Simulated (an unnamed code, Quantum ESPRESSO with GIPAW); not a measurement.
# What ²⁹Si NMR sees of each atom in amorphous B₂Si₁₁O₂₅

The model of amorphous boron-doped silica has 38 atoms (B₂Si₁₁O₂₅). It was melted and quenched by classical molecular dynamics and then relaxed with PBE. Each point is one Si atom, with its shielding from a GIPAW calculation (PBE, Quantum ESPRESSO), turned into a shift against tetramethylsilane by a line through measured crystals, and the mean angle at its bridging oxygens. All of them sit in tetrahedra with four bridging oxygens.

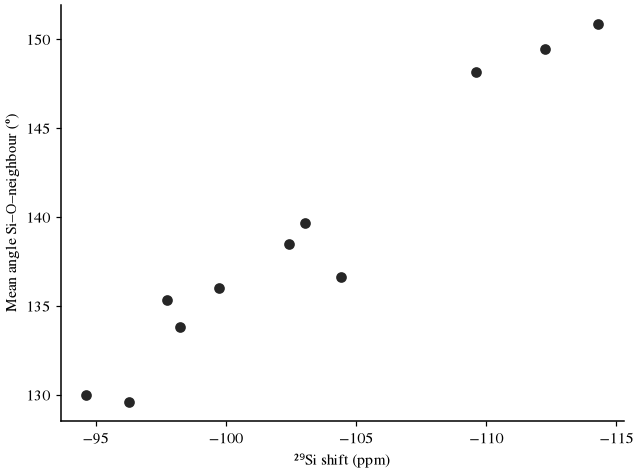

The shift falls as the angle opens, by 0.86 ppm a degree (correlation −0.97). The cell is small and was quenched fast, so the spread of its values is only roughly that of a real glass.

Wall times in the study that this comes from, which may hold more runs than are used here (PBE, Si11B2O25, 38 atoms), on shared hosts:

| program | run | k-mesh | cutoff | hardware | wall time |
| --- | --- | --- | --- | --- | --- |
| unnamed code | cell relaxation | 2×2×2 | 420 eV | 5 threads of Intel Xeon at 2.30GHz | 1.9 min |
| unnamed code | SCF and fields at the nuclei | 2×2×2 | 420 eV | 5 threads of Intel Xeon at 2.30GHz | 15 s |

Each time is that of one step. Some steps read the files of earlier runs, which need not all be listed here.

[This study's Quantum ESPRESSO runs used a patched development version (8.0dev).]
